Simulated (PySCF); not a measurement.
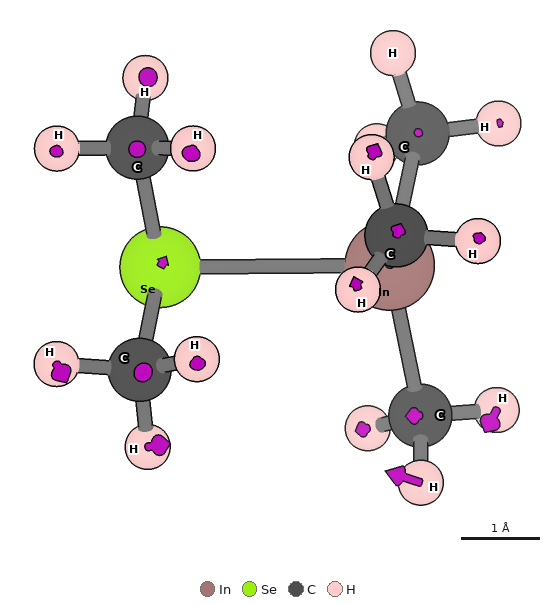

This is a relaxation of C5H15InSe. The starting structure is drawn; purple arrows show the displacements, at their true length. The two geometries are superimposed by the best rigid fit.

Style: ball-and-stick. Shown at a tilt.

The start comes from GFN2-xTB. Its atoms were then displaced at random by about 0.03 Å.

These are results of PBE0-D3(BJ)/def2-SVP geometry optimisation, gas phase in PySCF, not measurements. 

Question: Which element moves most?

Answer: Hydrogen: up to 0.56 Å, against 0.36 Å for carbon.

Question: What happened in the run?

Answer: An H atom moves most after the best rigid fit: 0.56 Å. By element the largest moves are H 0.56 Å, C 0.36 Å, In 0.20 Å, Se 0.18 Å. Near-neighbour distances that change, for instance: C–In 2.305 → 2.181 Å, C–H 1.008 → 1.102 Å, In–Se 2.987 → 2.915 Å, C–Se 2.004 → 1.939 Å. Among the angles between lasting bonds that change: C–In–C 109.0° → 119.9°, H–C–H 119.4° → 110.9°, C–In–C 126.4° → 118.3°. The energy falls by 0.740 eV in 15 geometry steps. The run took 5.6 min on 1 thread of Intel(R) Xeon(R) 6975P-C, on a shared host.
